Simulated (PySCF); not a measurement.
# C₅H₃F₃: NMR shifts at several levels of theory

How much do the NMR shifts of C₅H₃F₃ (`FC(F)(F)C=C1C=C1`) depend on the level of theory, and what does each level cost?

Computed with PySCF 2.14.0, with density-fitted response routines of our own, on a single molecule in the gas phase. Atoms are numbered from 0 throughout.

### Step 1. Starting geometry

11 atoms, charge 0, multiplicity 1; geometry from: PBE0-D3(BJ)/def2-SVP.

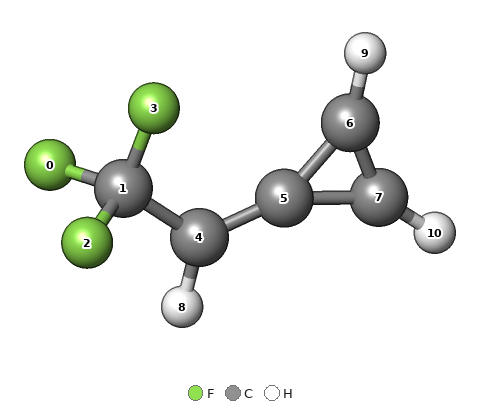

As it starts; fluorine green, carbon grey, hydrogen white, atoms numbered.

### Step 2. NMR shieldings: PBE/pcSseg-1

Job settings and geometry (Å):

```
{"job": {"kind": "nmr", "xc": "PBE", "basis": "pcSseg-1", "pop": false}, "charge": 0, "multiplicity": 1}
F     -2.435754     0.179691    -0.681875
C     -1.711759    -0.061035     0.425040
F     -2.502415    -0.791904     1.226945
F     -1.520299     1.122199     1.028422
C     -0.435616    -0.751191     0.128437
C      0.743132    -0.154970     0.316158
C      1.540709     0.959284     0.719812
C      2.171630    -0.117061     0.279202
H     -0.509510    -1.763764    -0.271218
H      1.580691     1.973393     1.110580
H      3.112488    -0.614487     0.052603
```

Level: GIAO PBE/pcSseg-1 NMR shielding, non-relativistic, gas phase.

On the command line:

```console
$ OMP_NUM_THREADS=1 python probes_run.py task.json out
```

The driver reads the jobs from task.json and runs them one after another.

Log:

```text
coarse grid: 10552 points
cycle   1  E = -490.9707335137  dE =  1.344e+00  |g| = 9.078e-01  |ddm| = 3.165e+00
cycle   2  E = -490.7080101528  dE =  2.627e-01  |g| = 1.595e+00  |ddm| = 1.568e+00
cycle   3  E = -491.1116510215  dE = -4.036e-01  |g| = 1.220e-01  |ddm| = 9.711e-01
cycle   4  E = -491.1146568098  dE = -3.006e-03  |g| = 5.323e-02  |ddm| = 1.500e-01
cycle   5  E = -491.1151279280  dE = -4.711e-04  |g| = 2.552e-02  |ddm| = 6.277e-02
cycle   6  E = -491.1152902427  dE = -1.623e-04  |g| = 6.714e-03  |ddm| = 3.164e-02
cycle   7  E = -491.1153015040  dE = -1.126e-05  |g| = 2.414e-03  |ddm| = 8.138e-03
cycle   8  E = -491.1153026295  dE = -1.125e-06  |g| = 4.905e-04  |ddm| = 1.992e-03
final grid: 106968 points
cycle   9  E = -491.2062204185  dE = -4.563e-05  |g| = 1.189e-02  |ddm| = 3.939e-02
cycle  10  E = -491.2061743655  dE =  4.605e-05  |g| = 2.022e-02  |ddm| = 2.642e-02
cycle  11  E = -491.2062499227  dE = -7.556e-05  |g| = 2.145e-03  |ddm| = 1.644e-02
cycle  12  E = -491.2062508369  dE = -9.142e-07  |g| = 4.232e-04  |ddm| = 1.843e-03
cycle  13  E = -491.2062508630  dE = -2.610e-08  |g| = 2.423e-04  |ddm| = 4.853e-04
cycle  14  E = -491.2062508766  dE = -1.361e-08  |g| = 4.340e-05  |ddm| = 2.382e-04
cycle  15  E = -491.2062508771  dE = -4.271e-10  |g| = 1.511e-05  |ddm| = 5.904e-05
converged SCF energy = -491.2062508771

GIAO shielding tensors (ppm)
atom      isotropic    diamagn.    paramagn.     s11        s22        s33       span
  0 F      222.426     473.175    -250.749    139.445    214.310    313.521    174.076
  1 C       43.325     241.697    -198.372     41.306     43.024     45.643      4.337
  2 F      227.343     470.754    -243.411    145.396    219.905    316.729    171.332
  3 F      250.293     477.169    -226.876    168.457    250.048    332.374    163.917
  4 C      103.277     257.183    -153.906     48.976    115.743    145.113     96.136
  5 C       57.934     248.381    -190.447    -53.442     20.110    207.134    260.575
  6 C       36.924     252.090    -215.166    -74.405      0.882    184.295    258.700
  7 C       42.228     254.653    -212.425    -70.211     11.603    185.291    255.502
  8 H       26.701      29.956      -3.255     23.438     27.611     29.054      5.615
  9 H       22.857      30.951      -8.094     20.426     23.886     24.259      3.833
 10 H       23.198      31.490      -8.291     21.539     23.454     24.602      3.062
```

Wall time 18 s (1 thread of Arm Neoverse V1, shared host); peak memory 0.76 GiB.

Shifts follow as δ = σ(reference) − σ, with reference shieldings (ppm) from runs at the same level and on the same kind of geometry: ¹H TMS 31.20, ¹³C TMS 180.0, ¹⁹F CFCl3 144.7. The references are single molecules in the gas phase, so shifts against H2O, NH3, PH3, H3PO4 or CFCl3 are not on the usual liquid scales and can be off by tens of ppm. Atoms listed in one row are averaged.

```csv
atoms,environment,σ (ppm),δ (ppm)
C6,alkene CH,36.9,143.1
C7,alkene CH,42.2,137.8
C1,CF3 carbon,43.3,136.7
C5,fully substituted alkene carbon,57.9,122.1
C4,alkene CH,103.3,76.8
H9,hydrogen on an alkene CH,22.86,8.34
H10,hydrogen on an alkene CH,23.20,8.00
H8,hydrogen on an alkene CH,26.70,4.50
"F0, F2, F3",fluorine of a CF3 group,233.4,-88.6
```

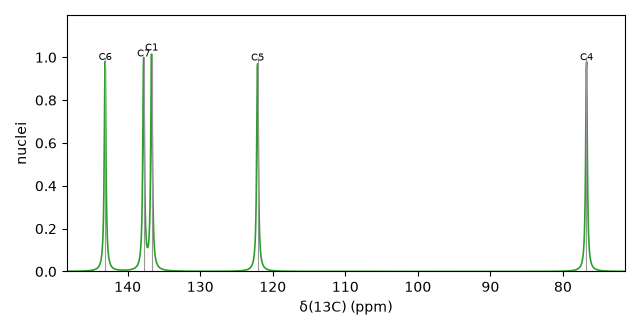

¹³C lines at the computed shifts, without couplings. Lines are broadened to a width of 0.27 ppm (Lorentzian).

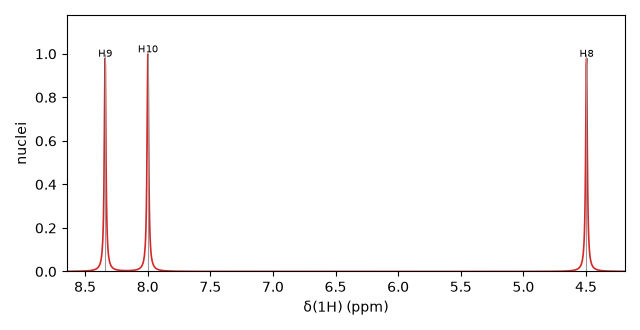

¹H lines at the computed shifts, without couplings. Lines are broadened to a width of 0.02 ppm (Lorentzian).

Ring of atoms C5, C6, C7: NICS(0) -22.4, NICS(1) -7.9, NICS(1)zz -12.3 ppm (means of both faces).

In rings of three or four atoms NICS is ruled by the nearby σ bonds, so it says little on aromaticity.

### Step 3. Shielding tensors: LDA/pcSseg-1

The job, as its differences from that of step 2:

```diff
@@ -1,2 +1,2 @@
-{"job": {"kind": "nmr", "xc": "PBE", "basis": "pcSseg-1", "pop": false}, "charge": 0, "multiplicity": 1}
+{"job": {"kind": "nmr", "xc": "LDA", "basis": "pcSseg-1", "pop": false}, "charge": 0, "multiplicity": 1}
 F     -2.435754     0.179691    -0.681875
```

Method: GIAO LDA/pcSseg-1 NMR shielding, non-relativistic, gas phase.

Log:

```text
coarse grid: 10552 points
cycle   1  E = -487.8989862786  dE =  1.312e+00  |g| = 8.709e-01  |ddm| = 3.191e+00
cycle   2  E = -487.6459065641  dE =  2.531e-01  |g| = 1.551e+00  |ddm| = 1.539e+00
cycle   3  E = -488.0317248573  dE = -3.858e-01  |g| = 1.223e-01  |ddm| = 9.482e-01
cycle   4  E = -488.0347166433  dE = -2.992e-03  |g| = 5.097e-02  |ddm| = 1.425e-01
cycle   5  E = -488.0351476383  dE = -4.310e-04  |g| = 2.279e-02  |ddm| = 5.747e-02
cycle   6  E = -488.0352715894  dE = -1.240e-04  |g| = 6.485e-03  |ddm| = 2.865e-02
cycle   7  E = -488.0352823885  dE = -1.080e-05  |g| = 2.379e-03  |ddm| = 8.087e-03
cycle   8  E = -488.0352834791  dE = -1.091e-06  |g| = 5.322e-04  |ddm| = 1.956e-03
final grid: 106968 points
cycle   9  E = -488.0904307864  dE = -4.037e-05  |g| = 4.380e-03  |ddm| = 2.008e-02
cycle  10  E = -488.0904247133  dE =  6.073e-06  |g| = 7.540e-03  |ddm| = 1.006e-02
cycle  11  E = -488.0904339273  dE = -9.214e-06  |g| = 9.311e-04  |ddm| = 6.475e-03
cycle  12  E = -488.0904340885  dE = -1.612e-07  |g| = 4.011e-04  |ddm| = 1.088e-03
cycle  13  E = -488.0904341225  dE = -3.395e-08  |g| = 1.703e-04  |ddm| = 4.287e-04
cycle  14  E = -488.0904341292  dE = -6.719e-09  |g| = 2.432e-05  |ddm| = 1.483e-04
cycle  15  E = -488.0904341293  dE = -8.481e-11  |g| = 1.179e-05  |ddm| = 2.832e-05
converged SCF energy = -488.0904341293

GIAO shielding tensors (ppm)
atom      isotropic    diamagn.    paramagn.     s11        s22        s33       span
  0 F      216.632     473.020    -256.388    132.653    212.281    304.963    172.310
  1 C       39.591     241.705    -202.114     37.636     39.536     41.601      3.965
  2 F      221.782     470.618    -248.836    138.952    218.085    308.310    169.358
  3 F      245.650     477.047    -231.397    163.131    249.215    324.602    161.471
  4 C      100.331     258.523    -158.193     44.844    111.070    145.079    100.235
  5 C       53.272     249.414    -196.142    -61.418     12.552    208.683    270.101
  6 C       30.285     253.476    -223.191    -86.132     -9.444    186.431    272.563
  7 C       36.013     255.599    -219.586    -81.574      2.265    187.349    268.923
  8 H       26.201      29.186      -2.985     22.874     27.084     28.645      5.771
  9 H       22.368      30.213      -7.846     19.788     23.272     24.042      4.254
 10 H       22.727      30.728      -8.001     20.978     23.180     24.023      3.045
```

It took 16 s on 1 thread of Arm Neoverse V1, shared host; peak memory 0.76 GiB.

This run: δ C6 150.4, C7 144.7, C1 141.1, C5 127.4, H9 8.46, H10 8.10 ppm.

### Step 4. Shielding tensors: OPBE/pcSseg-1

The job, as its differences from that of step 3:

```diff
@@ -1,2 +1,2 @@
-{"job": {"kind": "nmr", "xc": "LDA", "basis": "pcSseg-1", "pop": false}, "charge": 0, "multiplicity": 1}
+{"job": {"kind": "nmr", "xc": "OPBE", "basis": "pcSseg-1", "pop": false}, "charge": 0, "multiplicity": 1}
 F     -2.435754     0.179691    -0.681875
```

With the program's defaults for keys left out, this is: GIAO OPBE/pcSseg-1 NMR shielding, non-relativistic, gas phase.

Log:

```text
coarse grid: 10552 points
cycle   1  E = -491.2770453914  dE =  1.350e+00  |g| = 9.159e-01  |ddm| = 3.169e+00
cycle   2  E = -491.0396640755  dE =  2.374e-01  |g| = 1.546e+00  |ddm| = 1.518e+00
cycle   3  E = -491.4194881065  dE = -3.798e-01  |g| = 1.123e-01  |ddm| = 9.318e-01
cycle   4  E = -491.4221023121  dE = -2.614e-03  |g| = 4.942e-02  |ddm| = 1.493e-01
cycle   5  E = -491.4225044554  dE = -4.021e-04  |g| = 2.574e-02  |ddm| = 6.313e-02
cycle   6  E = -491.4226735947  dE = -1.691e-04  |g| = 6.425e-03  |ddm| = 3.150e-02
cycle   7  E = -491.4226837077  dE = -1.011e-05  |g| = 2.362e-03  |ddm| = 7.836e-03
cycle   8  E = -491.4226848298  dE = -1.122e-06  |g| = 4.597e-04  |ddm| = 2.012e-03
final grid: 106968 points
cycle   9  E = -491.4839801366  dE = -1.758e-04  |g| = 2.303e-02  |ddm| = 7.639e-02
cycle  10  E = -491.4838940632  dE =  8.607e-05  |g| = 3.326e-02  |ddm| = 3.631e-02
cycle  11  E = -491.4840438391  dE = -1.498e-04  |g| = 5.089e-03  |ddm| = 2.309e-02
cycle  12  E = -491.4840494808  dE = -5.642e-06  |g| = 1.254e-03  |ddm| = 5.070e-03
cycle  13  E = -491.4840498959  dE = -4.151e-07  |g| = 3.322e-04  |ddm| = 1.540e-03
cycle  14  E = -491.4840499213  dE = -2.543e-08  |g| = 6.971e-05  |ddm| = 3.594e-04
cycle  15  E = -491.4840499223  dE = -9.569e-10  |g| = 2.603e-05  |ddm| = 8.660e-05
converged SCF energy = -491.4840499223

GIAO shielding tensors (ppm)
atom      isotropic    diamagn.    paramagn.     s11        s22        s33       span
  0 F      231.755     472.354    -240.599    152.374    222.673    320.219    167.845
  1 C       55.062     242.240    -187.178     53.235     54.860     57.092      3.857
  2 F      236.366     470.115    -233.749    157.924    228.089    323.085    165.161
  3 F      258.068     475.889    -217.821    179.658    257.729    336.816    157.158
  4 C      111.699     254.847    -143.148     59.193    123.996    151.909     92.716
  5 C       68.005     247.888    -179.883    -38.075     33.365    208.726    246.801
  6 C       47.268     250.601    -203.333    -58.035     13.507    186.332    244.367
  7 C       52.185     254.061    -201.876    -54.368     23.582    187.340    241.708
  8 H       26.705      30.056      -3.351     23.379     27.714     29.023      5.644
  9 H       22.874      31.064      -8.190     20.632     23.948     24.042      3.410
 10 H       23.194      31.793      -8.599     21.657     23.307     24.617      2.961
```

It took 18 s on 1 thread of Arm Neoverse V1, shared host; peak memory 0.76 GiB.

Key values: δ C6 137.9, C7 132.9, C1 130.1, C5 117.1, H9 8.35, H10 8.04 ppm.

### Step 5. Shielding tensors: mPW1PW91/pcSseg-1

The job, as its differences from that of step 4:

```diff
@@ -1,2 +1,2 @@
-{"job": {"kind": "nmr", "xc": "OPBE", "basis": "pcSseg-1", "pop": false}, "charge": 0, "multiplicity": 1}
+{"job": {"kind": "nmr", "xc": "mPW1PW91", "basis": "pcSseg-1", "pop": false}, "charge": 0, "multiplicity": 1}
 F     -2.435754     0.179691    -0.681875
```

Method: GIAO mPW1PW91/pcSseg-1 NMR shielding, non-relativistic, gas phase.

Log:

```text
coarse grid: 10552 points
cycle   1  E = -491.3958866480  dE =  1.542e+00  |g| = 8.857e-01  |ddm| = 3.108e+00
cycle   2  E = -491.3022956943  dE =  9.359e-02  |g| = 1.230e+00  |ddm| = 1.184e+00
cycle   3  E = -491.5305962626  dE = -2.283e-01  |g| = 6.826e-02  |ddm| = 6.479e-01
cycle   4  E = -491.5312460996  dE = -6.498e-04  |g| = 4.422e-02  |ddm| = 9.704e-02
cycle   5  E = -491.5316829145  dE = -4.368e-04  |g| = 1.193e-02  |ddm| = 4.415e-02
cycle   6  E = -491.5317175221  dE = -3.461e-05  |g| = 2.519e-03  |ddm| = 1.395e-02
cycle   7  E = -491.5317190150  dE = -1.493e-06  |g| = 9.037e-04  |ddm| = 2.888e-03
final grid: 106968 points
cycle   8  E = -491.5985060577  dE = -3.276e-05  |g| = 4.598e-03  |ddm| = 2.843e-02
cycle   9  E = -491.5985036789  dE =  2.379e-06  |g| = 6.079e-03  |ddm| = 8.629e-03
cycle  10  E = -491.5985106708  dE = -6.992e-06  |g| = 5.318e-04  |ddm| = 4.460e-03
cycle  11  E = -491.5985107259  dE = -5.513e-08  |g| = 1.745e-04  |ddm| = 5.169e-04
cycle  12  E = -491.5985107307  dE = -4.819e-09  |g| = 9.526e-05  |ddm| = 1.917e-04
cycle  13  E = -491.5985107327  dE = -1.947e-09  |g| = 1.282e-05  |ddm| = 8.324e-05
cycle  14  E = -491.5985107327  dE = -3.308e-11  |g| = 5.295e-06  |ddm| = 1.532e-05
converged SCF energy = -491.5985107327

GIAO shielding tensors (ppm)
atom      isotropic    diamagn.    paramagn.     s11        s22        s33       span
  0 F      240.272     473.042    -232.770    155.129    231.675    334.012    178.883
  1 C       51.919     240.525    -188.606     48.361     52.153     55.242      6.880
  2 F      244.981     470.733    -225.752    160.634    237.513    336.797    176.163
  3 F      266.682     476.634    -209.952    182.634    268.924    348.490    165.855
  4 C      107.684     256.033    -148.349     51.452    121.581    150.020     98.569
  5 C       58.207     248.546    -190.339    -62.286     23.462    213.445    275.730
  6 C       39.676     252.581    -212.905    -77.681      7.408    189.302    266.983
  7 C       45.404     256.080    -210.677    -73.337     19.417    190.131    263.468
  8 H       26.788      29.577      -2.790     23.167     27.943     29.253      6.086
  9 H       22.884      30.573      -7.689     20.862     23.409     24.383      3.521
 10 H       23.236      31.370      -8.134     21.747     23.865     24.096      2.349
```

It took 12 s on 1 thread of Arm Neoverse V1, shared host; peak memory 0.87 GiB.

Key values: δ C6 143.9, C7 138.1, C1 131.6, C5 125.3, H9 8.43, H10 8.08 ppm.

### Step 6. Nuclear shieldings: KT2/pcSseg-1

The job, as its differences from that of step 5:

```diff
@@ -1,2 +1,2 @@
-{"job": {"kind": "nmr", "xc": "mPW1PW91", "basis": "pcSseg-1", "pop": false}, "charge": 0, "multiplicity": 1}
+{"job": {"kind": "nmr", "xc": "KT2", "basis": "pcSseg-1", "pop": false}, "charge": 0, "multiplicity": 1}
 F     -2.435754     0.179691    -0.681875
```

With the program's defaults for keys left out, this is: GIAO KT2/pcSseg-1 NMR shielding, non-relativistic, gas phase.

Log:

```text
coarse grid: 10552 points
cycle   1  E = -498.6922798433  dE =  1.426e+00  |g| = 1.083e+00  |ddm| = 3.127e+00
cycle   2  E = -498.3431222087  dE =  3.492e-01  |g| = 1.864e+00  |ddm| = 1.958e+00
cycle   3  E = -498.8791034230  dE = -5.360e-01  |g| = 1.298e-01  |ddm| = 1.285e+00
cycle   4  E = -498.8822497365  dE = -3.146e-03  |g| = 6.773e-02  |ddm| = 1.824e-01
cycle   5  E = -498.8831607781  dE = -9.110e-04  |g| = 3.100e-02  |ddm| = 9.062e-02
cycle   6  E = -498.8834196735  dE = -2.589e-04  |g| = 6.846e-03  |ddm| = 3.937e-02
cycle   7  E = -498.8834306997  dE = -1.103e-05  |g| = 2.442e-03  |ddm| = 8.216e-03
cycle   8  E = -498.8834319067  dE = -1.207e-06  |g| = 4.265e-04  |ddm| = 2.082e-03
final grid: 106968 points
cycle   9  E = -499.0158841255  dE = -1.722e-04  |g| = 4.139e-02  |ddm| = 8.021e-02
cycle  10  E = -499.0153591001  dE =  5.250e-04  |g| = 7.136e-02  |ddm| = 7.563e-02
cycle  11  E = -499.0161411868  dE = -7.821e-04  |g| = 3.013e-03  |ddm| = 4.996e-02
cycle  12  E = -499.0161432802  dE = -2.093e-06  |g| = 9.224e-04  |ddm| = 4.209e-03
cycle  13  E = -499.0161434649  dE = -1.847e-07  |g| = 4.394e-04  |ddm| = 1.356e-03
cycle  14  E = -499.0161435116  dE = -4.663e-08  |g| = 9.620e-05  |ddm| = 4.105e-04
cycle  15  E = -499.0161435136  dE = -2.036e-09  |g| = 3.198e-05  |ddm| = 1.215e-04
cycle  16  E = -499.0161435138  dE = -2.077e-10  |g| = 9.645e-06  |ddm| = 3.336e-05
converged SCF energy = -499.0161435138

GIAO shielding tensors (ppm)
atom      isotropic    diamagn.    paramagn.     s11        s22        s33       span
  0 F      223.189     474.460    -251.271    140.923    210.522    318.122    177.199
  1 C       51.921     242.550    -190.629     49.412     52.169     54.181      4.770
  2 F      228.311     472.131    -243.821    147.149    216.366    321.417    174.267
  3 F      252.331     478.342    -226.011    169.842    249.380    337.771    167.930
  4 C      111.468     258.540    -147.072     61.349    124.639    148.417     87.068
  5 C       67.887     247.773    -179.886    -39.329     33.633    209.357    248.686
  6 C       49.210     252.420    -203.210    -54.235     15.057    186.809    241.044
  7 C       54.398     254.562    -200.164    -50.291     25.845    187.640    237.930
  8 H       26.739      29.831      -3.092     23.335     27.722     29.160      5.824
  9 H       22.915      31.058      -8.143     21.142     23.763     23.841      2.699
 10 H       23.259      31.622      -8.363     22.104     23.191     24.481      2.377
```

Wall time 19 s (1 thread of Arm Neoverse V1, shared host); peak memory 0.82 GiB.

Key values: δ C6 134.0, C1 131.3, C7 128.8, C5 115.3, H9 8.26, H10 7.92 ppm.

### Step 7. Shielding tensors: WP04/pcSseg-1

The job, as its differences from that of step 6:

```diff
@@ -1,2 +1,2 @@
-{"job": {"kind": "nmr", "xc": "KT2", "basis": "pcSseg-1", "pop": false}, "charge": 0, "multiplicity": 1}
+{"job": {"kind": "nmr", "xc": "WP04", "basis": "pcSseg-1", "pop": false}, "charge": 0, "multiplicity": 1}
 F     -2.435754     0.179691    -0.681875
```

Level: GIAO WP04/pcSseg-1 NMR shielding, non-relativistic, gas phase.

Log:

```text
coarse grid: 10552 points
cycle   1  E = -501.0029427149  dE =  1.472e+00  |g| = 1.306e+00  |ddm| = 3.187e+00
cycle   2  E = -500.6746192761  dE =  3.283e-01  |g| = 2.001e+00  |ddm| = 1.796e+00
cycle   3  E = -501.2590832251  dE = -5.845e-01  |g| = 1.540e-01  |ddm| = 1.101e+00
cycle   4  E = -501.2634266507  dE = -4.343e-03  |g| = 7.484e-02  |ddm| = 1.833e-01
cycle   5  E = -501.2645704291  dE = -1.144e-03  |g| = 3.274e-02  |ddm| = 8.683e-02
cycle   6  E = -501.2648476330  dE = -2.772e-04  |g| = 4.909e-03  |ddm| = 3.146e-02
cycle   7  E = -501.2648524485  dE = -4.815e-06  |g| = 2.128e-03  |ddm| = 5.373e-03
final grid: 106968 points
cycle   8  E = -501.3586214108  dE = -4.873e-05  |g| = 9.201e-03  |ddm| = 3.391e-02
cycle   9  E = -501.3586017918  dE =  1.962e-05  |g| = 1.404e-02  |ddm| = 1.654e-02
cycle  10  E = -501.3586378780  dE = -3.609e-05  |g| = 1.193e-03  |ddm| = 9.870e-03
cycle  11  E = -501.3586381786  dE = -3.007e-07  |g| = 3.575e-04  |ddm| = 1.094e-03
cycle  12  E = -501.3586381994  dE = -2.083e-08  |g| = 1.952e-04  |ddm| = 4.151e-04
cycle  13  E = -501.3586382086  dE = -9.128e-09  |g| = 3.086e-05  |ddm| = 1.765e-04
cycle  14  E = -501.3586382087  dE = -1.669e-10  |g| = 1.370e-05  |ddm| = 3.559e-05
converged SCF energy = -501.3586382087

GIAO shielding tensors (ppm)
atom      isotropic    diamagn.    paramagn.     s11        s22        s33       span
  0 F      239.008     475.665    -236.657    149.786    224.847    342.392    192.607
  1 C       35.316     242.506    -207.189     29.421     35.864     40.664     11.243
  2 F      243.661     473.106    -229.444    155.119    230.964    344.901    189.782
  3 F      264.061     479.102    -215.042    176.005    260.715    355.462    179.456
  4 C       95.640     257.642    -162.002     39.364    109.609    137.946     98.582
  5 C       46.161     248.451    -202.290    -72.574      8.090    202.967    275.541
  6 C       30.785     253.242    -222.458    -83.827     -2.742    178.923    262.750
  7 C       36.561     256.974    -220.413    -79.530      9.928    179.284    258.814
  8 H       27.174      30.103      -2.929     23.678     28.239     29.604      5.925
  9 H       23.416      31.332      -7.917     21.420     23.970     24.857      3.437
 10 H       23.763      31.933      -8.170     22.381     24.290     24.618      2.237
```

It took 12 s on 1 thread of Arm Neoverse V1, shared host; peak memory 0.87 GiB.

Key values: δ C6 141.7, C1 137.1, C7 135.9, C5 126.3, H9 8.15, H10 7.80 ppm.

[end of part 1 of 2]
